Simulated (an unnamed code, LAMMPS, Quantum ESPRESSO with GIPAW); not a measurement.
# Separating shift and quadrupolar coupling in 17O MQMAS of a model amorphous phosphorus-doped silica

The model is an amorphous phosphorus-doped silica of 47 atoms, P4Si11O32, relaxed by DFT; shifts by GIPAW (PBE, against liquid water), field gradients by PAW. The triple-quantum MAS spectrum is simulated at 20 T (115.5 MHz, spin 5/2), sheared, with both axes in ppm so that δ_F1 = δ_iso − (10/17) δ_QIS and the centre of gravity δ_F2 = δ_iso + δ_QIS.

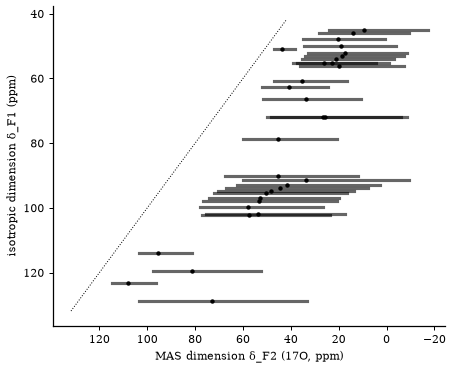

Each bar is the ridge of one atom, or of like atoms, drawn over its width; the dot is its centre of gravity, and the dotted line is δ_F1 = δ_F2.

| ridge | atoms | δ_F1 (ppm) | δ_F2 (ppm) |
| --- | --- | --- | --- |
| 1 | 1 | 128.93 | 72.85 |
| 2 | 1 | 123.31 | 107.93 |
| 3 | 1 | 119.51 | 81.18 |
| 4 | 1 | 113.97 | 95.34 |
| 5 | 1 | 102.22 | 57.34 |
| 6 | 1 | 101.96 | 53.55 |
| 7 | 1 | 99.81 | 58.04 |
| 8 | 1 | 97.95 | 53.16 |
| 9 | 1 | 97.01 | 52.95 |
| 10 | 1 | 95.55 | 50.28 |
| 11 | 1 | 94.85 | 48.30 |
| 12 | 1 | 93.74 | 44.50 |
| 13 | 1 | 92.86 | 41.51 |
| 14 | 1 | 91.30 | 33.79 |
| 15 | 1 | 90.29 | 45.19 |
| 16 | 1 | 78.65 | 45.44 |
| 17 | 1 | 71.91 | 25.78 |
| 18 | 1 | 71.79 | 26.74 |
| 19 | 1 | 66.33 | 33.73 |
| 20 | 1 | 62.80 | 40.58 |
| 21 | 1 | 60.82 | 35.45 |
| 22 | 1 | 56.29 | 20.03 |
| 23 | 1 | 55.24 | 26.12 |
| 24 | 1 | 55.17 | 22.98 |
| 25 | 1 | 53.93 | 21.25 |
| 26 | 1 | 53.23 | 18.64 |
| 27 | 1 | 52.12 | 17.44 |
| 28 | 1 | 50.84 | 43.65 |
| 29 | 1 | 49.92 | 18.92 |
| 30 | 1 | 47.87 | 20.40 |
| 31 | 1 | 45.98 | 14.22 |
| 32 | 1 | 45.08 | 9.63 |

Q: What are the isotropic shift and the quadrupolar product behind each ridge?

δ_iso = (17 δ_F1 + 10 δ_F2) / 27 and δ_QIS = (17/27)(δ_F2 − δ_F1) = −6000 (P_Q/ν0)² ppm, with P_Q = |C_Q| (1 + η²/3)^½.

| ridge | δ_iso (ppm) | P_Q (MHz) | surroundings in the model | mean bond (Å) | bridge angle (°) |
| --- | --- | --- | --- | --- | --- |
| 1 | 108.2 | 8.86 | bridging P-O-P | 1.608 | 125 |
| 2 | 117.6 | 4.64 | non-bridging P-O | 1.468 | - |
| 3 | 105.3 | 7.32 | bridging P-O-Si | 1.697 | 155 |
| 4 | 107.1 | 5.11 | non-bridging P-O | 1.464 | - |
| 5 | 85.6 | 7.92 | bridging P-O-Si | 1.647 | 146 |
| 6 | 84.0 | 8.23 | bridging P-O-Si | 1.624 | 141 |
| 7 | 84.3 | 7.65 | bridging P-O-Si | 1.623 | 129 |
| 8 | 81.4 | 7.92 | bridging P-O-Si | 1.610 | 135 |
| 9 | 80.7 | 7.85 | bridging P-O-Si | 1.610 | 144 |
| 10 | 78.8 | 7.96 | bridging P-O-Si | 1.626 | 134 |
| 11 | 77.6 | 8.07 | bridging P-O-Si | 1.602 | 143 |
| 12 | 75.5 | 8.30 | bridging P-O-Si | 1.615 | 146 |
| 13 | 73.8 | 8.48 | bridging P-O-Si | 1.626 | 155 |
| 14 | 70.0 | 8.97 | bridging P-O-Si | 1.616 | 162 |
| 15 | 73.6 | 7.95 | bridging P-O-Si | 1.607 | 141 |
| 16 | 66.3 | 6.82 | bridging Si-O-Si | 1.629 | 151 |
| 17 | 54.8 | 8.03 | bridging Si-O-Si | 1.683 | 162 |
| 18 | 55.1 | 7.94 | bridging Si-O-Si | 1.645 | 179 |
| 19 | 54.3 | 6.75 | bridging Si-O-Si | 1.636 | 139 |
| 20 | 54.6 | 5.58 | bridging Si-O-Si | 1.627 | 134 |
| 21 | 51.4 | 5.96 | bridging Si-O-Si | 1.635 | 143 |
| 22 | 42.9 | 7.12 | bridging Si-O-Si | 1.628 | 171 |
| 23 | 44.5 | 6.38 | bridging Si-O-Si | 1.615 | 155 |
| 24 | 43.2 | 6.71 | bridging Si-O-Si | 1.628 | 154 |
| 25 | 41.8 | 6.76 | bridging Si-O-Si | 1.643 | 148 |
| 26 | 40.4 | 6.96 | bridging Si-O-Si | 1.637 | 148 |
| 27 | 39.3 | 6.97 | bridging Si-O-Si | 1.612 | 158 |
| 28 | 48.2 | 3.17 | non-bridging Si-O | 1.538 | - |
| 29 | 38.4 | 6.59 | bridging Si-O-Si | 1.615 | 150 |
| 30 | 37.7 | 6.20 | bridging Si-O-Si | 1.634 | 126 |
| 31 | 34.2 | 6.67 | bridging Si-O-Si | 1.608 | 162 |
| 32 | 32.0 | 7.04 | bridging Si-O-Si | 1.630 | 154 |

The last columns come from the model and can't be read from the spectrum alone. Sites with P_Q over about 8 MHz are hard to excite and would be weak in a measured spectrum. By surroundings the 17O shifts are non-bridging P-O: 107.1 to 117.6; bridging P-O-P: 108.2; bridging P-O-Si: 70.0 to 105.3; non-bridging Si-O: 48.2; bridging Si-O-Si: 32.0 to 66.3 ppm. The shares of structural units belong to this one small cell, cooled at 100 K/ps, and are not those of a real glass. In tests on four oxide crystals this set-up gave field gradients 4 to 9 % above those of a second PAW code at oxygen, and 6 % below at Al in corundum. The response used a single k-point, (¼, ¼, ¼). In tests on three oxide cells of about 25 atoms that left errors of 1 to 3.5 ppm on Si and Al, under 1 ppm on B, Li and H and 5 to 12 ppm on O (r.m.s., against a shifted 2×2×2 mesh); other nuclei were not tested. Spans missed by up to 10 ppm on Si and Al and by tens of ppm on O, so none are given for anions. The reference line of 17O has a scatter of 5.0 ppm. With no modifier, H or F in the cell, an oxygen on one silicon alone is a defect left by the quench.

Measured cost of this study's runs, whether or not they are used above (PBE, Si11P4O32, 47 atoms), on shared hosts:

| program | run | k-mesh | cutoff | hardware | wall time |
| --- | --- | --- | --- | --- | --- |
| unnamed code | SCF and fields at the nuclei | 2×2×2 | 420 eV | 4 threads of Arm Neoverse V1 | 36 s |

Each time is that of one step. Some steps read the files of earlier runs, which need not all be listed here.

[Hosts, paths, dates, database ids (printed as entryN), source tags and the programs' standing remarks are cut or masked in the printed files.]

[Where a shifted k mesh is named, it is that of the shielding runs; field gradients and relaxations by the unnamed code can have run on the unshifted mesh.]

[This study's Quantum ESPRESSO runs used a patched development version (8.0dev).]
